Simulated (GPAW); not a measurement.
# Eigenchannels: Ru chain with two Na atoms in line

The transmission of a Ru chain with two Na atoms in line is taken apart here into eigenchannels, independent ways through the junction (PBE in GPAW, DZP basis). They are numbered by size at each energy, so that one number can stand for different waves at different energies. The atoms stand where they were built, without relaxation. Both spins are treated alike.

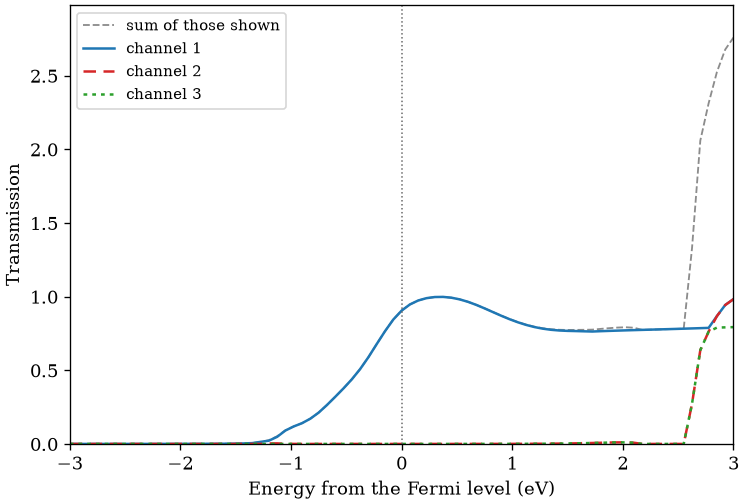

At the Fermi level channel 1, channel 2 and channel 3 pass 0.90, 0.00 and 0.00 of an electron wave for each spin; at low temperature practically all the current takes one of them. In this window channel 2 passes more than a tenth only from 2.62 eV on. The leads are straight, evenly spaced chains, which a free chain of such atoms needn't be.

Values given without a source come from calculations.

Measured cost: 7.1 min on 1 thread of Arm Neoverse N1, shared host (GPAW, transmission, PBE, LCAO, NaRu7, 16 atoms, k-mesh 1×1×2, basis dzp, transverse mesh 1×1).
